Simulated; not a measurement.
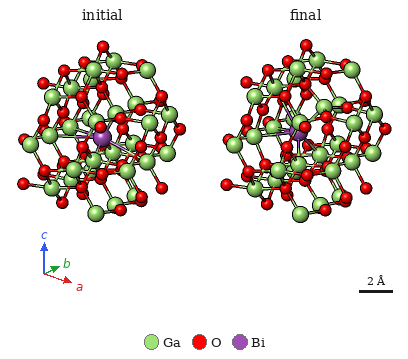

The structure of a defect cell of composition Ga₄₈O₇₁Bi (cell charge −1) before (left) and after (right) a relaxation, at one scale.

The picture is a ball-and-stick view of the atoms within 5.8 Å of the atom that moves most (axes of the cell of the calculation (origin shifted)), seen slightly off an axis.

The atoms of the start lie slightly off their symmetric places, so part of the fall in energy undoes that.

The calculation used DFT, PBEsol, PAW, plane waves. (plane-wave cutoff 420 eV; k-point mesh 1 × 1 × 1; mesh shifted by (0.25, 0.25, 0.25); no spin polarisation; atoms relaxed in a fixed cell; force threshold 0.03 eV/Å; at most 80 steps)

Describe what moved and what it gained.

Over 10 geometry steps the energy falls by 16.419 eV per cell of the calculation. The largest force component goes from 26 to 0.021 eV/Å. The largest move is that of the Bi atom, 0.64 Å along [−3 0 1]. By element the largest moves are Bi 0.64 Å, Ga 0.52 Å, O 0.32 Å. The cell doesn't change. Near-neighbour distances that change, for instance: Bi–Ga 3.313 → 3.999 Å, Bi–Ga 1.836 → 2.446 Å, Bi–Ga 1.917 → 2.501 Å, Bi–Ga 1.959 → 2.500 Å. Bond angles that change, for instance: O–Ga–Bi 119.3° → 90.8°, Ga–Bi–Ga 103.0° → 82.8°, O–Ga–Bi 174.6° → 154.7°.

Limits of the set-up: the cell is charged, on a uniform background, and energies carry no finite-size correction.

Time and hardware: the PBEsol relaxation behind this (120 atoms in its input) took 14 s of wall time on one NVIDIA GB200 GPU, with 8 threads of Arm Neoverse V2. The command was `dft run in.yaml --threads 8 --pin off --max-ram 118750MiB --runs-dir r --events-out ev --progress --plain --backend cuda --devices 0, --max-vram 170GiB`. The host was shared, so the time is rough. The program was a development build.
